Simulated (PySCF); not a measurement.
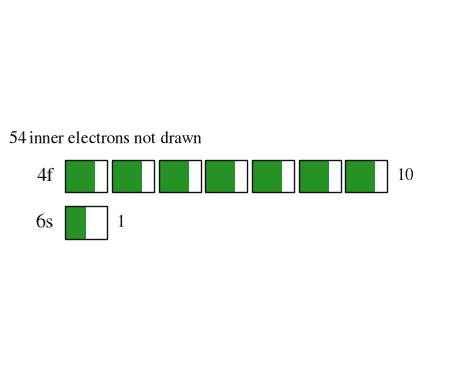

Fig. 1: The outer shells of the nominal configuration: a box for each of the 2l + 1 orbitals, shaded by the share of the shell that is filled, with the electron count at the right.

## Atomic calculation for Ho²⁺

System: Ho²⁺, configuration 1s2 2s2 2p6 3s2 3p6 3d10 4s2 4p6 4d10 4f10 5s2 5p6 6s1, multiplicity 4.
Method: unrestricted HF, x2c-TZVPPall, spin-free X2C-1e, Gaussian nucleus (PySCF).

**Summary**

```
      quantity                      value
       outcome                  converged
  total energy        −12610.7520 hartree
          ⟨S²⟩                      4.756
          ⟨L²⟩                      34.03
SCF iterations                         11
      hardware  1 CPU thread, shared host
      CPU time    4.8 s (integrals apart)
```

**Notes**

Radii and densities are those of the two-component orbitals, without the picture-change correction, so the innermost s shells come out slightly too small (about 1 % for 1s near Z = 40, more for heavier atoms). This is not the ground configuration of the species. ⟨S²⟩ is 4.76 where a pure state of this multiplicity has 3.75, so the determinant is spin-contaminated. ⟨L²⟩ departs from that of the intended term, so the determinant mixes terms.

**Input file**
```python
from pyscf import gto, scf, dft, mp, cc
import basis_set_exchange as bse
mol = gto.M(atom="Ho 0 0 0", charge=2, spin=3, symmetry="D2h",
            basis=gto.basis.parse(bse.get_basis("x2c-TZVPPall", elements=["Ho"], fmt="nwchem")),
            nucmod="G")
mf = scf.UHF(mol).sfx2c1e()
mf.irrep_nelec = {'Ag': (9, 10), 'B1g': (2, 2), 'B2g': (2, 2), 'B3g': (2, 2), 'Au': (1, 0), 'B1u': (6, 4), 'B2u': (6, 6), 'B3u': (6, 5)}
mf.kernel()
```

The script is an equivalent of what the driver set up; the driver started from orbitals of its own, so the log can be shorter than this script's would be, and it computed the properties (radii, ⟨L²⟩, response) afterwards. It held the occupations shell by shell, which the script's counts by irreducible representation don't always enforce.

**Log (extracts)**
```
damping factor = 0
level_shift factor = 0
DIIS = <class 'pyscf.scf.diis.CDIIS'>
diis_start_cycle = 1
diis_space = 10
diis_damp = 0
SCF conv_tol = 1e-09
SCF conv_tol_grad = None
number electrons alpha = 34  beta = 31
cycle= 1 E= -12610.7519436468  delta_E= -0.00848  |g|= 0.029  |ddm|= 0.0282
cycle= 2 E= -12610.7520048552  delta_E= -6.12e-05  |g|= 0.00342  |ddm|= 0.003
cycle= 3 E= -12610.7520060867  delta_E= -1.23e-06  |g|= 0.00229  |ddm|= 0.00218
cycle= 4 E= -12610.7520065418  delta_E= -4.55e-07  |g|= 0.000324  |ddm|= 0.000832
cycle= 5 E= -12610.7520066503  delta_E= -1.09e-07  |g|= 9.39e-05  |ddm|= 0.00075
cycle= 6 E= -12610.7520067  delta_E= -4.97e-08  |g|= 8.24e-05  |ddm|= 0.000579
cycle= 7 E= -12610.7520067623  delta_E= -6.23e-08  |g|= 7.73e-05  |ddm|= 0.000768
cycle= 8 E= -12610.7520071283  delta_E= -3.66e-07  |g|= 4.46e-05  |ddm|= 0.00594
cycle= 9 E= -12610.752007296  delta_E= -1.68e-07  |g|= 7.5e-06  |ddm|= 0.00685
cycle= 10 E= -12610.7520072977  delta_E= -1.76e-09  |g|= 1.85e-06  |ddm|= 0.000678
cycle= 11 E= -12610.7520072978  delta_E= -3.46e-11  |g|= 2.13e-07  |ddm|= 9.13e-05
converged SCF energy = -12610.7520072978  <S^2> = 4.7561158  2S+1 = 4.4748702
```

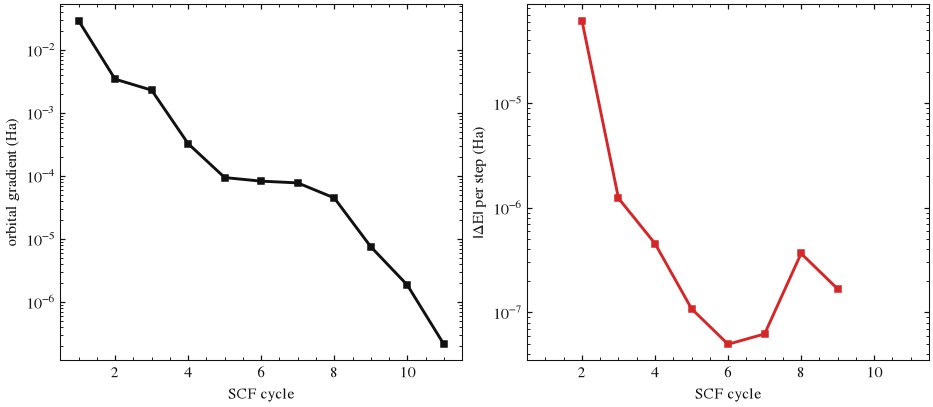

Fig. 2: Convergence: orbital gradient and change of the energy from step to step (the smallest changes aren't drawn) against the SCF cycle. The residual falls almost steadily, with no more than small rises or pauses. It goes from 0.029 to 2.1×10⁻⁷ in 11 steps.

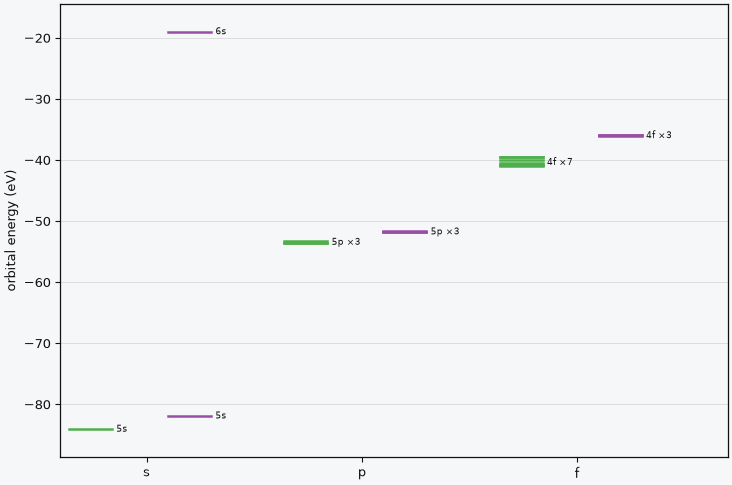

Fig. 3: Orbital energies of the mean field, from the top down to −84.1 eV, by angular momentum, α spin at the left of each column and β at the right; ×n counts the orbitals under one label. The highest filled orbital is 6s β at −19.0 eV, the lowest empty one s α at −12.0 eV.

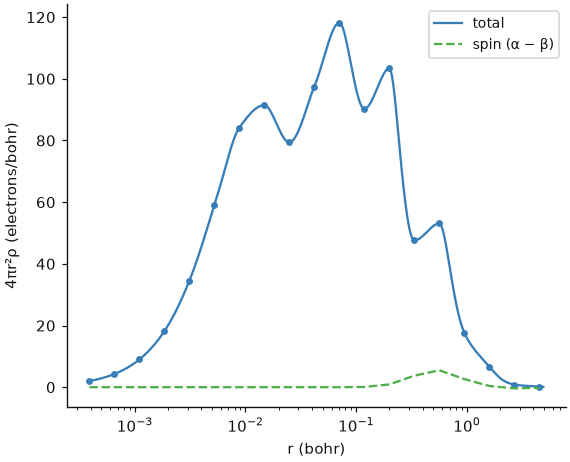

Fig. 4: Spherically averaged radial density 4πr²ρ of the mean field and its spin part; markers are the stored points, which are sparse, and the line is a monotone interpolation between them. The largest stored value is 118 electrons/bohr at r = 0.071 bohr. Root-mean-square radii of the shells: 4p 0.585, 4d 0.643, 4f 0.861, 5s 1.35, 5p 1.57, 6s 3.60 bohr.
